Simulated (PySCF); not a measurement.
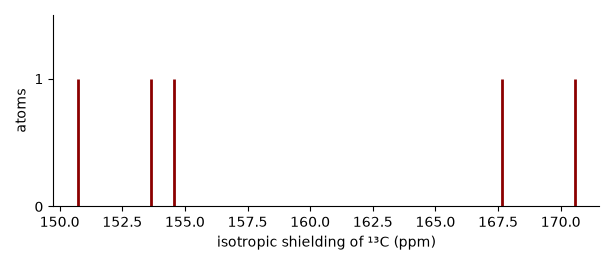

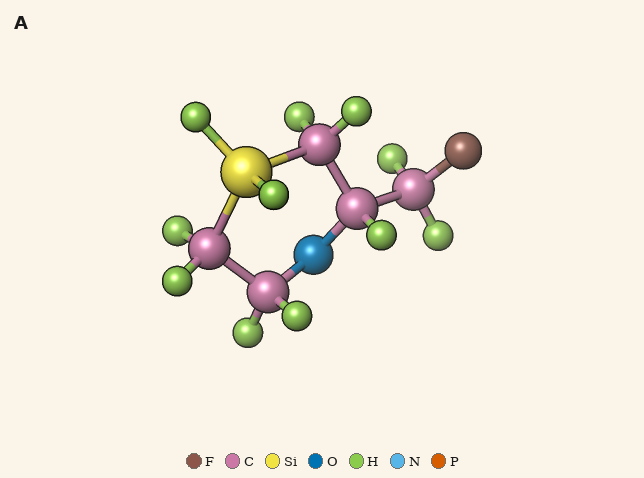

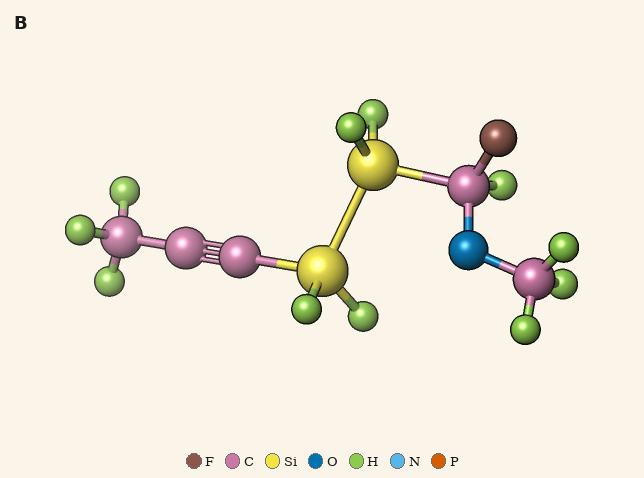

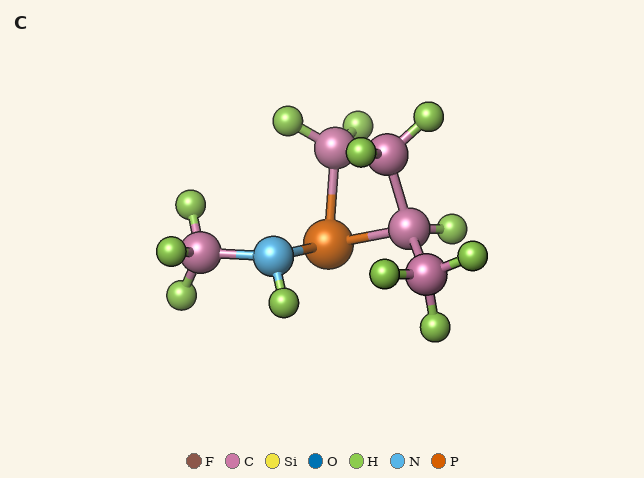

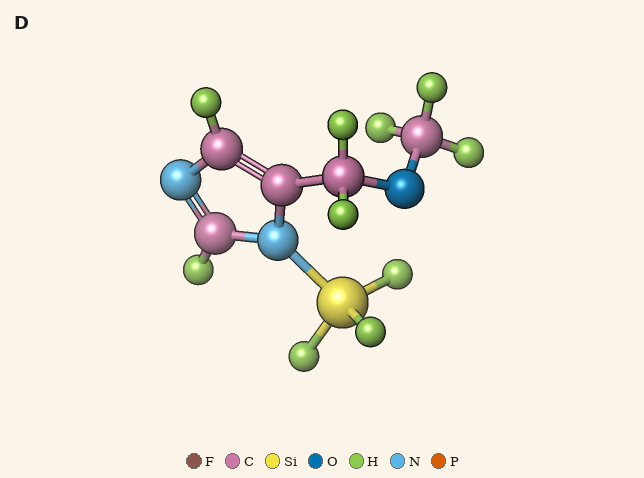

The sticks are computed shieldings of one of the molecules, for one fixed geometry (GFN2-xTB) with near-equal lines merged to their mean. Low shielding means a high chemical shift. Method: GIAO PBE0/pcSseg-1 NMR shielding, non-relativistic, gas phase (PySCF 2.14.0).

**Match the spectrum to a structure.**

C, `CNP1CC[C@H]1C`. Its 5 C atoms give lines at 150.7, 153.7, 154.6, 167.7, 170.6 ppm.

The geometry is semi-empirical. Around P, Si such bond lengths and angles can be off by a tenth of an ångström or more and by several degrees, and values that hang on the shape move with them.

Timing: 4 timed runs behind this (PBE0/pcSseg-1 NMR shielding; inputs of 19 to 20 atoms) took 50 to 83 s of wall time each, on one thread of Arm Neoverse N1 or Intel Xeon at 2.7 GHz. The hosts were shared, so the times are rough.
